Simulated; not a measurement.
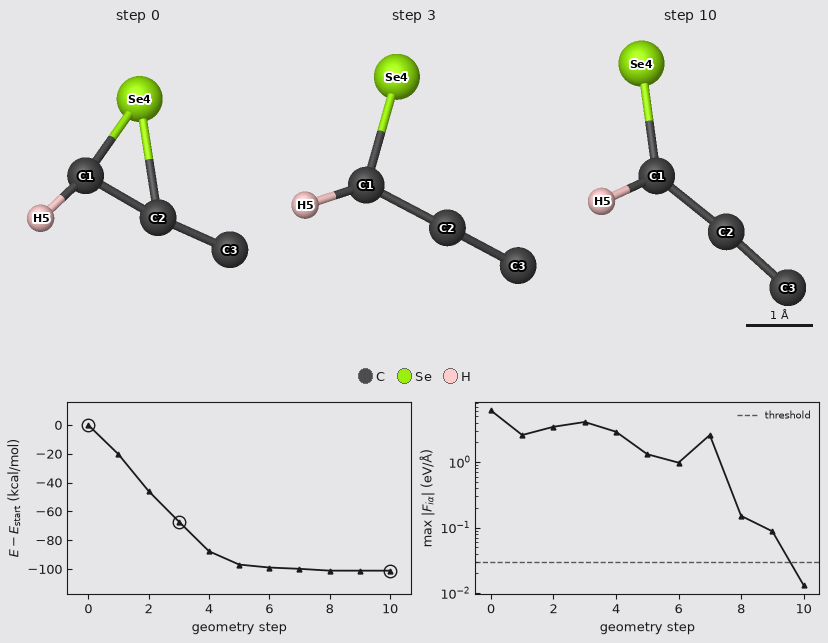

Frames of a relaxation of C3HSe (charge −1), marked on the history of the run. A ball-and-stick model, seen at a tilt.



The calculation used an electronic-structure code, RKS PBE-D4/def2-SVPD. Settings: force threshold 0.03 eV/Å; at most 250 steps.

### What happens along the run?

Se4 moves most after the best rigid fit: 0.96 Å. By element the largest moves are Se 0.96 Å, C 0.63 Å, H 0.33 Å. Some distances before and after: C3–Se4 2.700 → 4.106 Å, C2–Se4 1.950 → 2.914 Å, C1–Se4 1.747 → 1.840 Å, C1–C2 1.326 → 1.379 Å. Bonds break, among them: C2–Se4 (1.95 → 2.91 Å). Bond angles that change, for instance: Se4–C1–H5 169.7° → 114.5°, C2–C1–Se4 77.4° → 129.1°, C2–C1–H5 111.6° → 116.4°. After 10 geometry steps the energy has fallen by 101.1 kcal/mol. The largest force component goes from 6.1 to 0.013 eV/Å. From step 0 to 3: Se4 moves most (0.45 Å), energy −67.0 kcal/mol. From step 3 to 10: Se4 moves most (0.56 Å), energy −34.1 kcal/mol.

A run of the calculation behind this (5 atoms in its input) took 43 s (wall time) on 2 threads of Intel Xeon Platinum 8259CL. The command was `dft run in.yaml --threads 2 --pin off --events-out ev --progress --plain --max-ram 4352MiB`. The host was shared, and the program was a development build.
